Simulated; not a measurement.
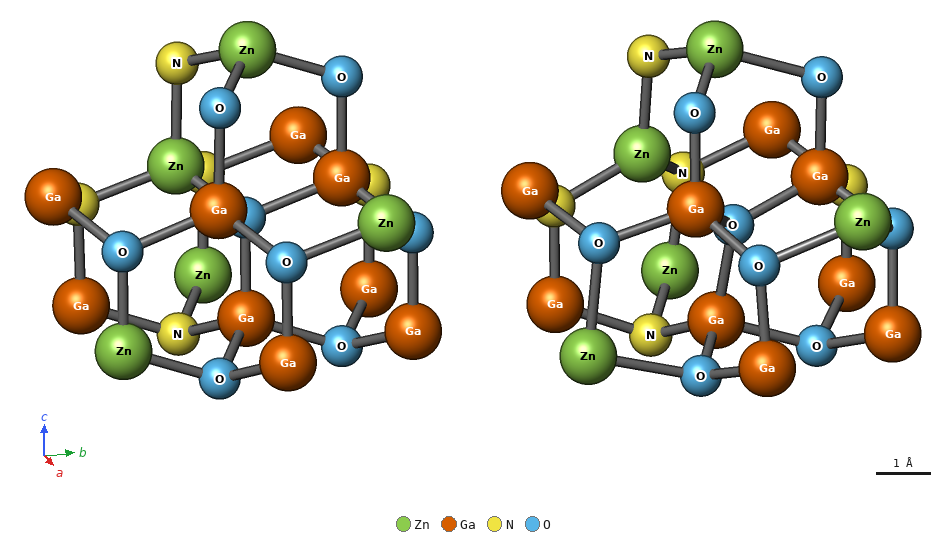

Two geometries of solid Zn18Ga30N30O18 (a generated structure, set up in P1), drawn at one scale. One is the start of a relaxation, the other its converged end. The picture is a ball-and-stick view of the atoms within 4.2 Å of the atom that moves most (axes of the cell of the calculation (origin shifted)), seen slightly off an axis.

Method: DFT, PBEsol, PAW, plane waves. (plane-wave cutoff 420 eV; k-point mesh 1 × 1 × 1; mesh shifted by (0.25, 0.25, 0.25); no spin polarisation; cell relaxed at fixed alpha, beta, gamma; force threshold 0.03 eV/Å; at most 80 steps)

Which of the two is the end point?

Answer. The right one is the relaxed one. The atom that moves furthest relative to the cell is an O atom (0.35 Å roughly along [3 2 −1]). By element the largest moves are O 0.35 Å, Zn 0.29 Å, Ga 0.25 Å, N 0.19 Å. Cell: a 9.602 → 9.658 Å (+0.6 %), b 11.087 → 11.162 Å (+0.7 %), c 10.393 → 10.455 Å (+0.6 %). Volume +1.9 %. Some distances before and after: O–Zn 1.926 → 2.576 Å, O–Zn 1.965 → 2.435 Å, O–Zn 1.947 → 2.227 Å, O–Zn 1.919 → 2.173 Å. Near contacts open, among them: O–Zn (1.93 → 2.58 Å). Among the angles between lasting bonds that change: N–Ga–O 109.3° → 121.5°, O–Ga–O 110.9° → 99.0°, N–Zn–N 107.7° → 118.2°. The space group stays P1 (No. 1). After 8 geometry steps the energy has fallen by 114 meV per atom. The largest force component goes from 3.6 to 0.0051 eV/Å. Pressure: 2.15 GPa at the start and 0.02 GPa at the end.

Cost: the run behind this (96 atoms in its input) took 9.7 s of wall time on one NVIDIA GB200 GPU, with 8 threads of Arm Neoverse V2. The command was `dft run in.yaml --threads 8 --pin off --max-ram 118750MiB --runs-dir r --events-out ev --progress --plain --backend cuda --devices 0, --max-vram 170GiB`. The host was shared, so the time is rough. The program was a development build.
